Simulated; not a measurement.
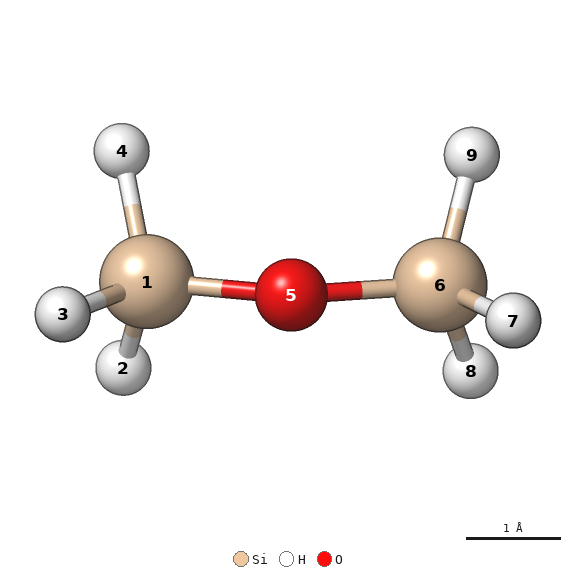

Orthographic view with a scale bar. The geometry was computed by an optimisation with PBE0-D4/def2-TZVP.

Write Cartesian coordinates in Å in the frame of the picture: x to the right, y up, z towards the viewer, origin at the mean of the atomic positions.

```xyz
9
H6OSi2
Si  -1.57   0.01  -0.03
H   -1.82  -0.91  -1.17
H   -2.47  -0.34   1.09
H   -1.84   1.40  -0.47
O   -0.02  -0.14   0.48
Si   1.56  -0.03   0.11
H    2.35  -0.41   1.31
H    1.89  -0.95  -1.01
H    1.91   1.36  -0.29
```

Timing: the PBE0-D4/def2-TZVP relaxation behind this (9 atoms in its input) took 9.5 s of wall time on 8 threads of Arm Neoverse V1. The host was shared with other jobs. The program was a development build.
